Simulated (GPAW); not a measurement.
# Ag chain with one S atom in line: one junction, four ways to compute it

The conductance of an Ag chain with one S atom in line at zero bias, for electrons of each energy, on one geometry (GPAW), by PBE and DZP basis; PBE and SZP basis; PBE and SZ basis; LDA and DZP basis. SZ, SZP and DZP are atomic-orbital bases of growing size. The atoms stand where they were built, without relaxation. Both spins are treated alike.

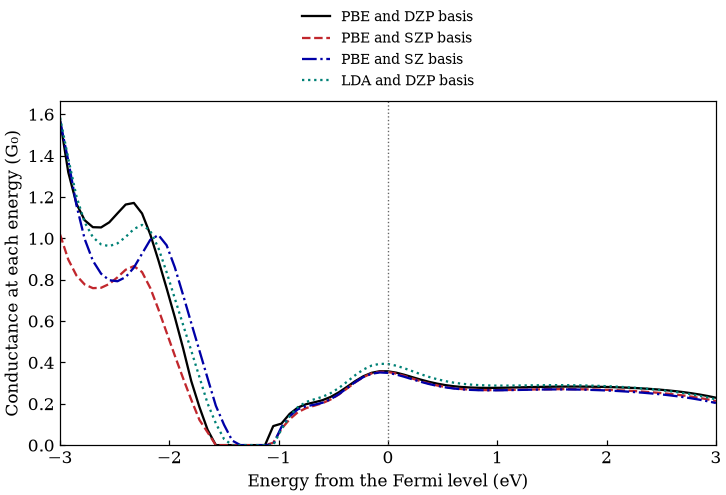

| run | conductance at the Fermi level (G₀ = 2e²/h) |
| --- | --- |
| PBE and DZP basis | 0.357 |
| PBE and SZP basis | 0.354 |
| PBE and SZ basis | 0.349 |
| LDA and DZP basis | 0.392 |

At the Fermi level the conductances lie within 13 % of each other. The largest difference from the first one anywhere in the window is 0.55 G₀.

Wall times in the study that this comes from, which may hold more runs than are used here (GPAW, transmission, Ag12S, 13 atoms, k-mesh 1×1×3, transverse mesh 1×1), all on 1 thread of Arm Neoverse V1, shared host:

| level | basis | wall time |
| --- | --- | --- |
| PBE, LCAO | dzp | 85 s |
| PBE, LCAO | szp(dzp) | 55 s |
| PBE, LCAO | sz(dzp) | 44 s |
| LDA, LCAO | dzp | 74 s |
